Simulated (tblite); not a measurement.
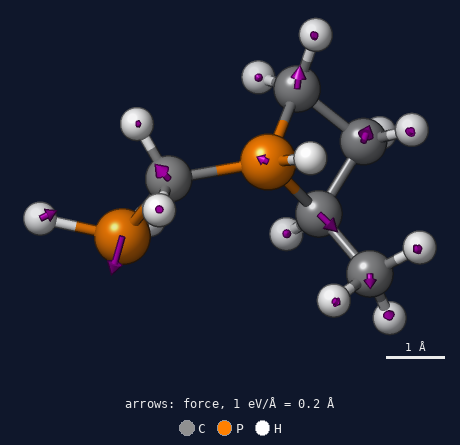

Starting geometry of C₅H₁₃P₂ (charge +1) with the computed forces as purple arrows. A ball-and-stick model, seen at a tilt.

Computed with tblite 0.8.0, GFN2-xTB geometry optimisation, gas phase. 

Is this structure relaxed? If not, where do the atoms go?

Answer. It isn't relaxed: the largest force vector, on a P atom, is 3.76 eV/Å. The final displacements have little in common with the starting forces (cosine between the two patterns 0.17). The largest move after the best rigid fit is that of an H atom, 2.00 Å. Largest moves by element: H 2.00 Å, P 0.79 Å, C 0.34 Å. Near-neighbour distances that change, for instance: H–P 1.466 → 1.390 Å, C–P 1.838 → 1.906 Å, C–P 1.774 → 1.839 Å, H–P 1.450 → 1.395 Å. Among the angles between lasting bonds that change: C–P–H 114.4° → 94.4°, H–P–H 106.9° → 93.1°, C–P–H 107.4° → 93.6°. Groups turn about C–P by about 40°, C–C by about 30°. After 143 geometry steps the energy has fallen by 1.569 eV.
